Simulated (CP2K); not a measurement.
# Chlorooxirane: C 1s absorption

Chlorooxirane (C₂H₃ClO) as a free molecule: its C 1s excitations, computed by linear-response time-dependent DFT in CP2K (PBE with 45 % exact exchange, aug-pc-1 basis) at a relaxed geometry; the core level is corrected by the GW2X method. Each line is drawn as a Gaussian of 0.5 eV full width. Dashed lines mark the ionisation thresholds.

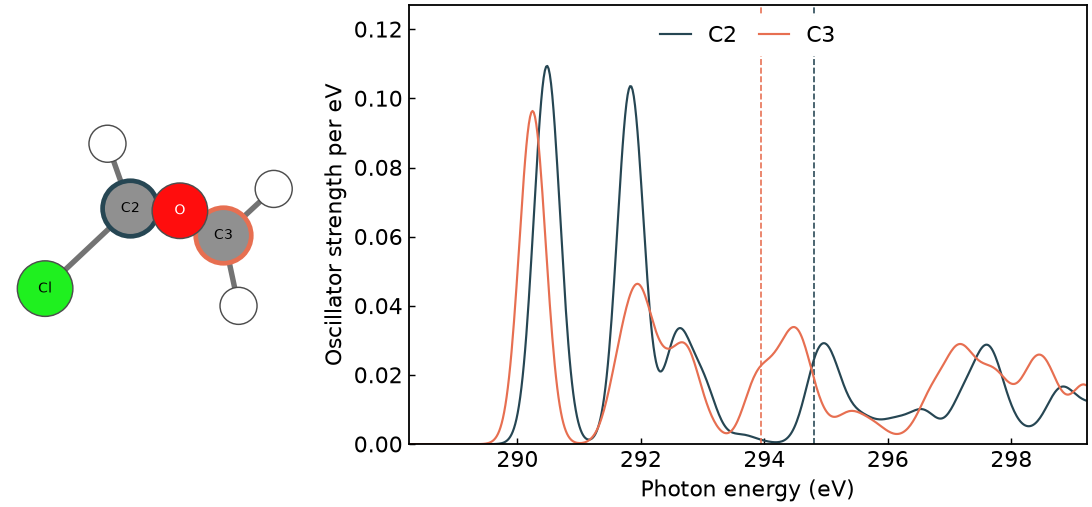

The first maxima lie at 290.2 eV for C3 (bonded to C, O and two H) and 290.5 eV for C2 (bonded to C, Cl, O and H). The level of C2 is the deepest: its ionisation energy, 294.8 eV, exceeds that of C3 by 0.9 eV. C 1s lines computed in this way lie anywhere from about right to 2.5 eV too high, depending on the molecule; vibrations are left out. Past the threshold the finite basis replaces the continuum by separate lines, which shouldn't be read one by one.

Measured cost: 17 s on 2 threads of Arm Neoverse V2, shared host (CP2K, core-level spectrum, PBEh(45%), all-electron, C2H3ClO, 7 atoms, basis aug-pc-1).
